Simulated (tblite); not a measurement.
CuNH3Cl: energy and gradient calculation

The run: energy and gradient calculation of CuNH3Cl (Cu(NH3)Cl), SMILES [NH3]->[Cu][Cl]. Method and program: GFN1-xTB, R-SCC (tblite 0.8.0).

The geometry comes from this level: GFN2-xTB.

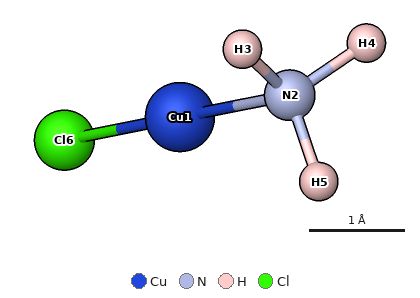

**Figure 1.** The structure (ball-and-stick view, seen at a tilt; atoms are numbered from 1 in the order of the input). Sticks mark near contacts. Bond lengths as drawn: Cl–Cu 2.05 Å, Cu–N 1.91 Å and H–N 1.02 Å.

**Input (calc.py)**
```python
# GFN1-xTB energy and gradient with ASE
import json
import numpy as np
from ase import Atoms
from ase.units import Bohr
from tblite.ase import TBLite
from ase.units import kcal, mol as mol_
from ase.units import Debye

system = Atoms(["Cu", "N", "H", "H", "H", "Cl"], positions=Bohr * np.array([
    [-0.024982, 0.014286, -2.082100],
    [0.002967, -0.002305, 1.529658],
    [-0.777320, 1.622897, 2.187963],
    [1.817633, -0.136438, 2.142496],
    [-1.005126, -1.505299, 2.171012],
    [-0.013190, 0.006841, -5.949028],
]))
start = system.get_positions()

system.calc = TBLite(method="GFN1-xTB", charge=0, accuracy=0.1)
print(f"Potential energy: {system.get_potential_energy() / (kcal / mol_):.6f} kcal/mol")
print(f"Dipole: {np.linalg.norm(system.get_dipole_moment()) / Debye:.4f} D")
for a, q in zip(system, system.get_charges()):
    print(f"{a.symbol}{a.index + 1} {q:+.4f}")
print("Forces (eV/angstrom):")
for a, F in zip(system, system.get_forces()):
    print(f"{a.symbol:<2} {F[0]:11.6f} {F[1]:11.6f} {F[2]:11.6f}")
json.dump(dict(energy=system.get_potential_energy(), forces=system.get_forces().tolist(), dipole=system.get_dipole_moment().tolist(), charges=system.get_charges().tolist(),
               symbols=system.get_chemical_symbols(), start=start.tolist(), final=system.positions.tolist()), open("results.json", "w"))
```

Hardware: 1 thread of Intel Xeon @ 2.70GHz, 189 GiB of memory available, shared host.

Launched with:
```bash
python calc.py
```

**Output**
```
------------------------------------------------------------
  cycle        total energy    energy error   density error
------------------------------------------------------------
      1     -13.62784987474  -1.3688317E+01   6.3171702E-01
      2     -13.63808151131  -1.0231637E-02   3.5614720E-01
      3     -13.63985058524  -1.7690739E-03   3.7708454E-02
      4     -13.64000472573  -1.5414049E-04   3.9761355E-03
      5     -13.64001119538  -6.4696496E-06   1.3054254E-03
      6     -13.64001240567  -1.2102934E-06   1.1209220E-04
      7     -13.64001241099  -5.3141846E-09   2.5257568E-05
      8     -13.64001241103  -4.1310955E-11   8.4727485E-06
      9     -13.64001241104  -9.6669339E-12   3.4951958E-08
------------------------------------------------------------

 total:                                   0.003 sec
Potential energy: -8559.237012 kcal/mol
Dipole: 9.4240 D
Cu1 +0.1408
N2 -0.4421
H3 +0.2254
H4 +0.2254
H5 +0.2254
Cl6 -0.3749
Forces (eV/angstrom):
Cu   -0.002270    0.000248   -0.984968
N     0.009022   -0.010770    0.747187
H     0.202819   -0.422495    0.133823
H    -0.480090    0.030380    0.145056
H     0.274500    0.400139    0.134755
Cl   -0.003982    0.002497   -0.175852
```

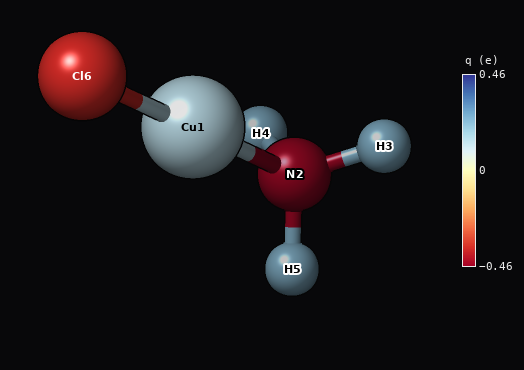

**Figure 2.** Mulliken charges, as the colour of each atom (ball-and-stick view, seen at a tilt; atoms are numbered from 1 in the order of the input). By element: Cu +0.14, N −0.44, H +0.23 and Cl −0.37 e.

**Summary**

```json
{"quantity": "outcome", "value": "converged"}
{"quantity": "total energy", "value": "−13.640012 hartree"}
{"quantity": "largest force", "value": "0.985 eV/Å"}
{"quantity": "dipole moment", "value": "9.42 D"}
{"quantity": "peak memory", "value": "0.068 GiB"}
```

Cost: the tblite run behind this (6 atoms in its input) took 0.21 s of wall time on one thread of Intel Xeon at 2.7 GHz. The machine was shared with other jobs.
